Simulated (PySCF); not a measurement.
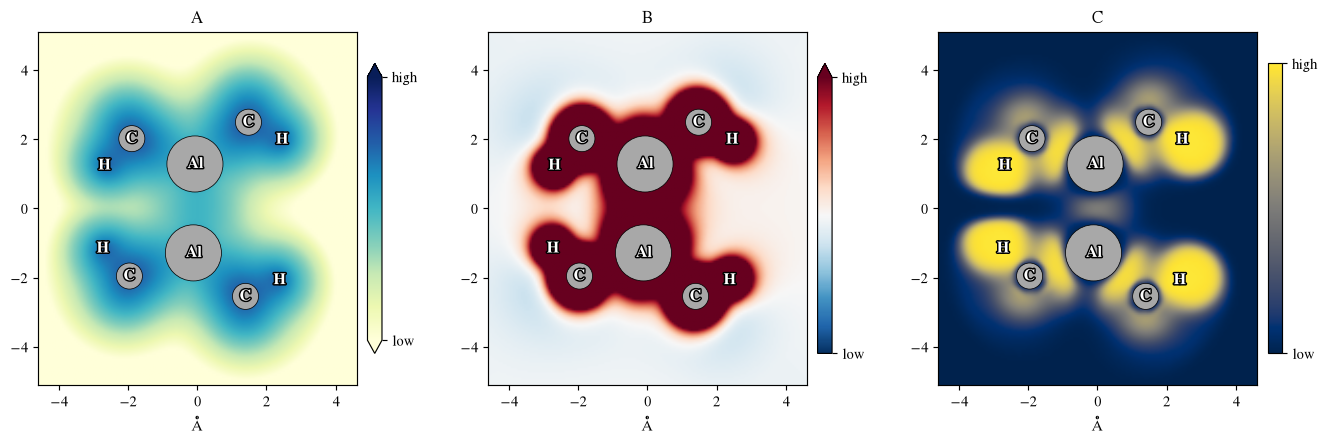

C8H22Al2 ((Me2Al-mu-Et)2): 3 fields on the plane of atoms C2, Al1 and Al6, with unlabelled colour scales. Grey discs cover the atomic cores.

Geometry: PBE0-D3(BJ)/def2-SVP.

The calculation used PySCF 2.14.0, PBE0/pcSseg-1 Al:pcSseg-2, SCF density, gas phase, non-relativistic.

Q: The panels show electron density, electron localisation function and electrostatic potential in some order. Assign them.

A: Panel A: electron density. Panel B: electrostatic potential (strongly positive close to the atoms, with negative regions outside electron-rich atoms). Panel C: electron localisation function. From the grid: C–Al (1.96 Å): ρ at the midpoint is about 0.73 e/Å³; the ELF peaks at about 0.95 between the atoms; a polar covalent bond. Al–Al (2.57 Å): ρ is about 0.25 e/Å³ halfway; the ELF is about 0.50 at the midpoint.

Run time: the PBE0/pcSseg-1 Al:pcSseg-2 NMR shielding run behind this (32 atoms in its input) took 2.4 min of wall time on 2 threads of AMD EPYC 7R43, with a peak memory of 2.8 GiB. The host was shared, so the time is rough.
